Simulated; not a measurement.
# honeycomb ZnO 4 layers: electron bands in an electric field

Honeycomb ZnO 4 layers, with a = 3.371 Å in the plane. Computed with PBE (a plane-wave cutoff of 420 eV and 18 × 18 × 1 k-points). The field stands at right angles to the layer. Each panel has its zero at its own valence-band top.

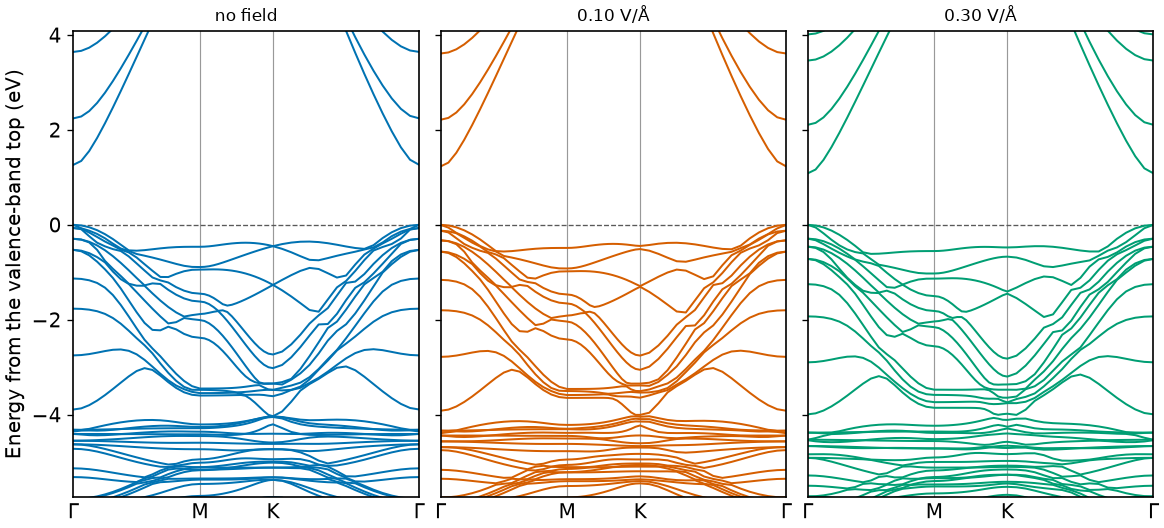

| field | gap on the path (eV) | smallest vertical gap (eV) | valence top | conduction bottom |
| --- | --- | --- | --- | --- |
| no field | 1.26 | 1.26 | Γ | Γ |
| 0.10 V/Å | 1.23 | 1.23 | Γ | Γ |
| 0.30 V/Å | 1.08 | 1.08 | Γ | Γ |

The gap on this path is largest with no field, 1.26 eV, and smallest with 0.30 V/Å, 1.08 eV. Gaps from PBE tend to fall short of measured ones, often by a third or more.

Measured cost of the runs behind these results (PBE-D3(BJ), ZnO, 8 atoms, k-mesh 18×18×1, cutoff 420 eV), all on 4 threads of Intel Xeon Platinum 8488C (Sapphire Rapids), shared host:

| run | runs | wall time |
| --- | --- | --- |
| SCF, bands and DOS | 1 | 22 s |
| SCF and bands | 2 | 19 to 24 s each |
